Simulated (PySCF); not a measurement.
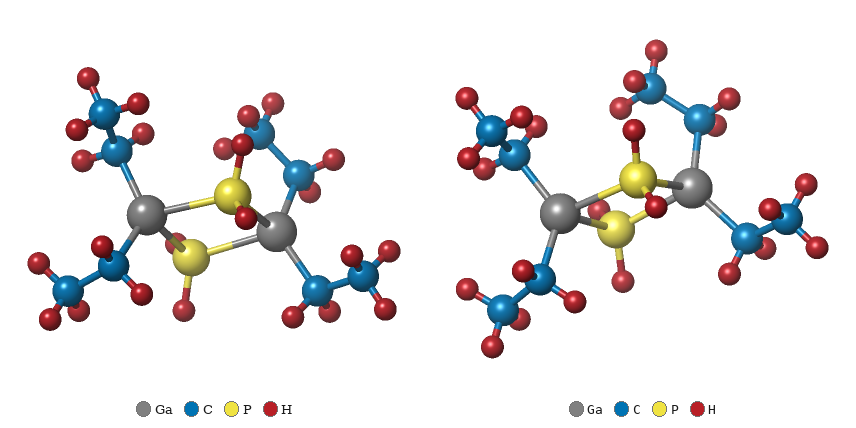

Two views of one molecule.

The computed structure is the end point of a PBE0-D3(BJ)/def2-SVP optimisation. No frequency run is at hand to confirm it as a minimum.

**Give the formula.**

C₈H₂₄Ga₂P₂, 36 atoms: 8 carbon, 24 hydrogen, 2 gallium and 2 phosphorus.

**Which point group does it belong to?**

C1.

The PBE0-D3(BJ)/def2-SVP geometry optimisation behind this (36 atoms in its input) took 23 min on 2 threads of Intel Xeon 6975P-C, with a peak memory of 4 GiB. The host was shared, so the time is rough.
